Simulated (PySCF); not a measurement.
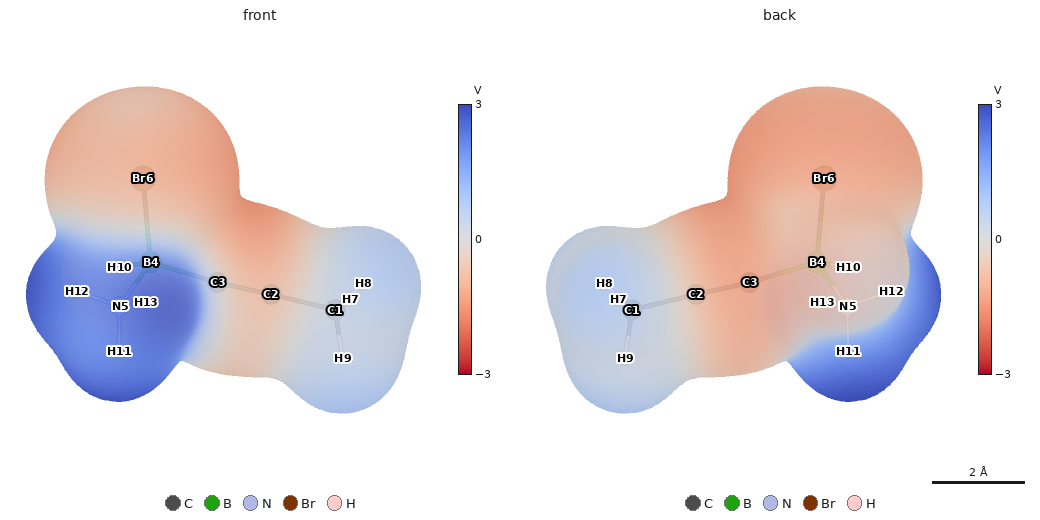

Figure. C3H7BBrN. The molecular electrostatic potential painted on the density surface at 0.002 e/bohr³, seen from the front and from behind; red is negative and blue positive.

Geometry: GFN2-xTB.

Level of theory: CAM-B3LYP/def2-SVPD, SCF density, gas phase in PySCF 2.14.0.

The calculation's input:

```
{"job": {"kind": "uv", "xc": "CAM-B3LYP", "basis": "def2-SVPD", "nstates": 8, "ntriplets": 3}, "charge": 0, "multiplicity": 1}
C      2.734361    -0.641527     0.045817
C      1.382670    -0.153333    -0.128223
C      0.254563     0.237234    -0.280976
B     -1.150262     0.834805    -0.456831
N     -2.224120    -0.219413     0.243967
Br    -1.425138     2.494509     0.663293
H      3.367286    -0.272869    -0.761534
H      3.138628    -0.293727     0.996767
H      2.747156    -1.732165     0.034093
H     -1.506999     1.015950    -1.574797
H     -2.226174    -1.113825    -0.240189
H     -3.154299     0.196125     0.226281
H     -1.942060    -0.351279     1.214605
```

Run with:

```sh
OMP_NUM_THREADS=1 python probes_run.py task.json out
```

**Where is the surface potential most negative and most positive?**

The most negative region (about −1.4 V) lies over C3 and Br6, the most positive (about +2.9 V) over H11.

**What dipole moment does the calculation give?**

Its dipole moment is 5.69 D.

Timing: the TDDFT CAM-B3LYP/def2-SVPD run behind this (13 atoms in its input) took 77 s (wall time) on one thread of Arm Neoverse N1, with a peak memory of 0.9 GiB. The host was shared with other jobs, which can slow a run.
